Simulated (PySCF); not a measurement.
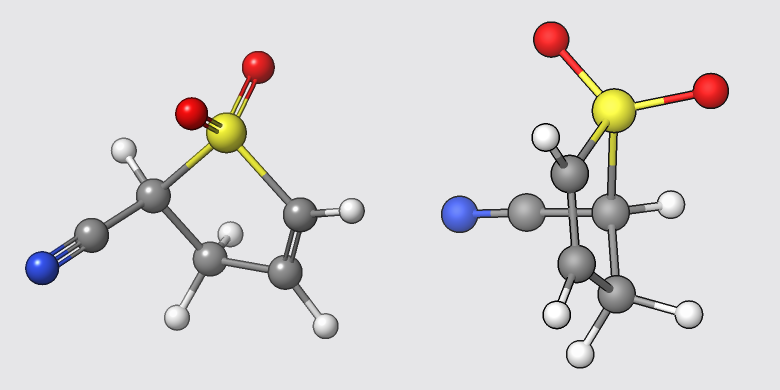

Two views of one molecule. Colours: nitrogen blue, carbon grey, sulfur yellow, oxygen red, hydrogen white.

Count the atoms of each element.

C5H5NO2S, 14 atoms: 5 carbon, 5 hydrogen, 1 nitrogen, 2 oxygen and 1 sulfur.

Describe its rings.

Independent rings (smallest set): 1 of 5 members.

More results for the same structure follow; atom numbers are the same in all pictures, views and colours differ. The geometry was computed by an optimisation with PBE0-D3(BJ)/def2-SVP. No frequency run is at hand to confirm it as a minimum.

**Shape**

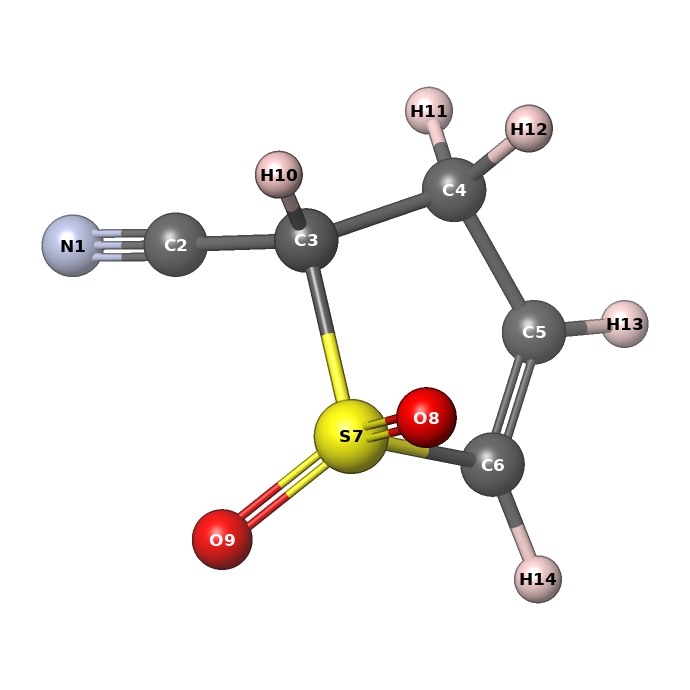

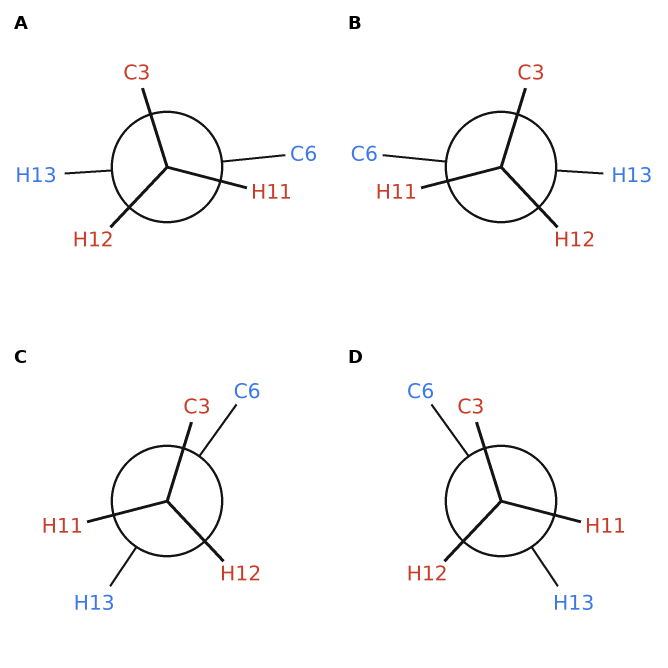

Depth is shown by fading: the farther an atom, the more it takes the colour of the background. Bonds that would overlap in a projection are set slightly apart. No frequency run is at hand to confirm it as a minimum.

Which Newman projection shows the view along C4–C5, with C4 in front?

D. The torsion angle C3–C4–C5–C6 is −18°, synperiplanar.

**Polarisability**

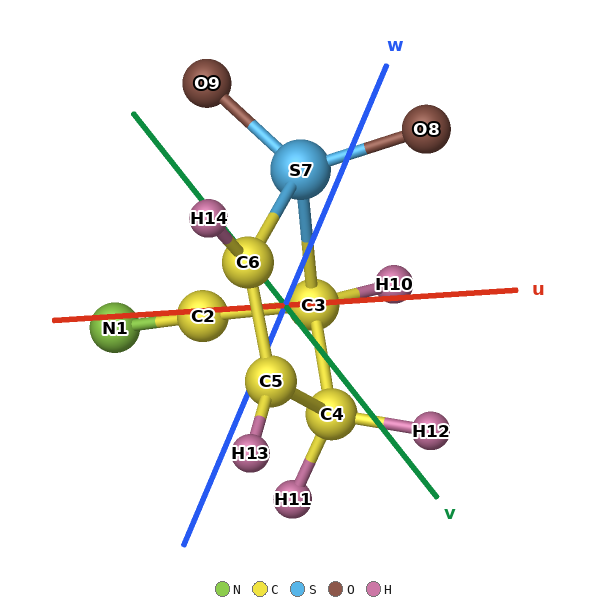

The lines u, v and w are the principal axes of the static dipole polarisability. No frequency run is at hand to confirm it as a minimum. Level of theory: CAM-B3LYP/def2-SVPD (PySCF 2.14.0).

Along which axis is the molecule most polarisable, and along which least?

Most along w, least along u.

Give the three principal values.

u 71.5, v 86.6, w 90.8 bohr³; mean 83.0, anisotropy 17.6 bohr³.

**NMR shielding**

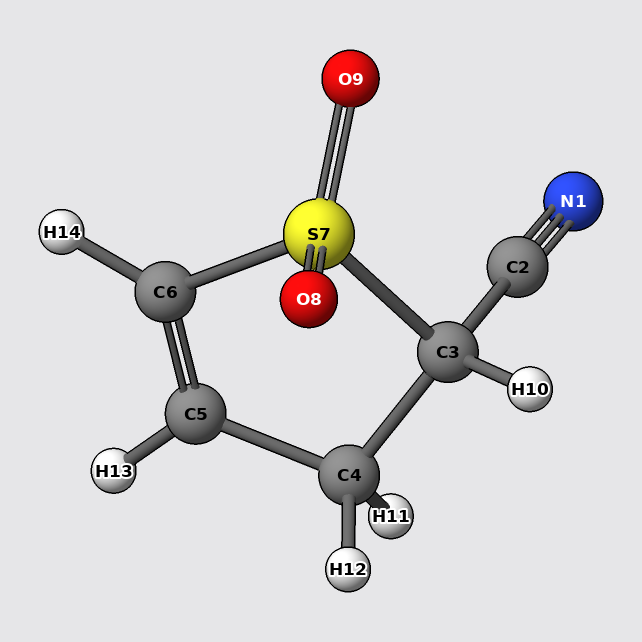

The questions are on isotropic NMR shieldings of the O atoms. No frequency run is at hand to confirm it as a minimum. Method: GIAO PBE0/pcSseg-1 NMR shielding, non-relativistic, IEF-PCM benzene (PySCF 2.14.0).

List the isotropic NMR shieldings of the O atoms.

```tsv
atom	σ (ppm)
O8	78.1
O9	100.5
```

**Ring current**

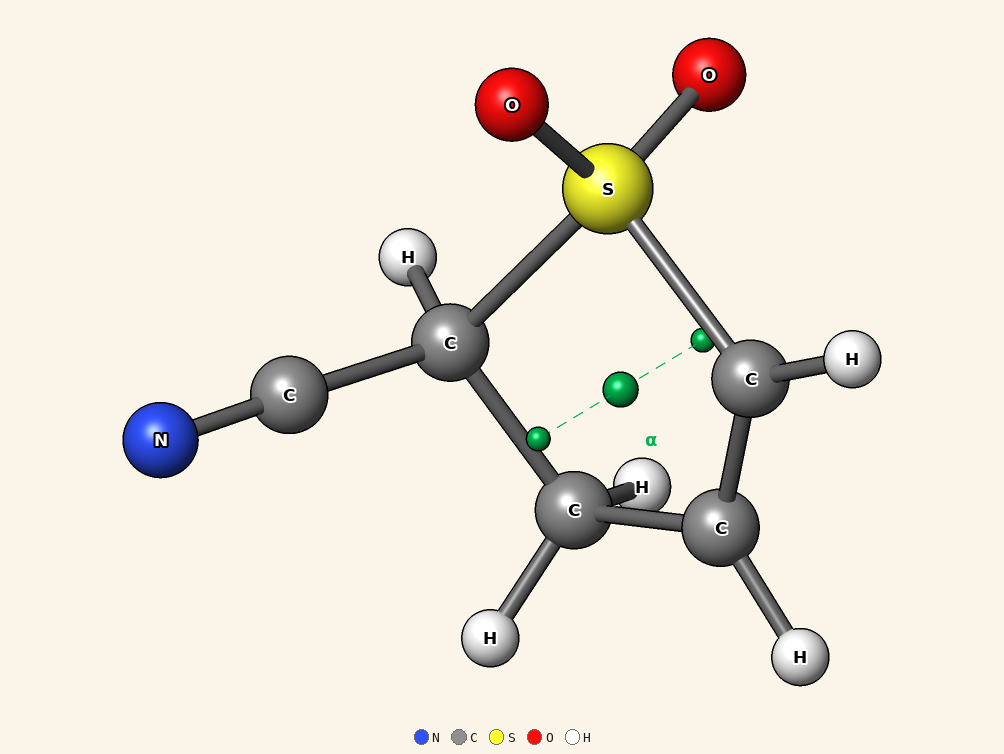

The small points mark where nucleus-independent chemical shifts (NICS) were computed: at the centre of each lettered ring and 1 Å above and below it. No frequency run is at hand to confirm it as a minimum. Method: GIAO PBE0/pcSseg-1 NMR shielding, non-relativistic, IEF-PCM benzene (PySCF 2.14.0).

Give NICS(0), NICS(1) and the out-of-plane component NICS(1)zz for each ring (means of the two sides).

```csv
ring,members,NICS(0),NICS(1),NICS(1)zz
α,C4S,−3.6,−3.4,−3.4
```

Values in ppm.

What do the values say about the ring currents?

Ring α: weak, as in a non-aromatic ring. NICS is one index among several.

**Quadrupole coupling**

No frequency run is at hand to confirm it as a minimum. Electric field gradients from the ground-state density, PBE0/pcSseg-1 in acetone (IEF-PCM) (PySCF 2.14.0), non-relativistic apart from any core potentials.

Give the largest field-gradient component, the quadrupole coupling constant and the asymmetry for 14N at N1 (Q = 20.44 mb), 33S at S7 (Q = −67.81 mb), 17O at O8 (Q = −25.6 mb), 17O at O9 (Q = −25.6 mb).

```csv
atom,V_zz (a.u.),e²qQ/h (MHz),η
N1,−0.893,−4.29,0.04
S7,0.177,−2.83,0.36
O8,1.435,−8.63,0.07
O9,1.419,−8.54,0.09
```

Wall time of the runs with 14 atoms in the input: PBE0/pcSseg-1 NMR shielding (2 runs), 66 to 74 s each; TDDFT CAM-B3LYP/def2-SVPD, 2.4 min; PBE0-D3(BJ)/def2-SVP geometry optimisation, 3.8 min. They ran on one thread (processor not recorded). This isn't a like-for-like benchmark.
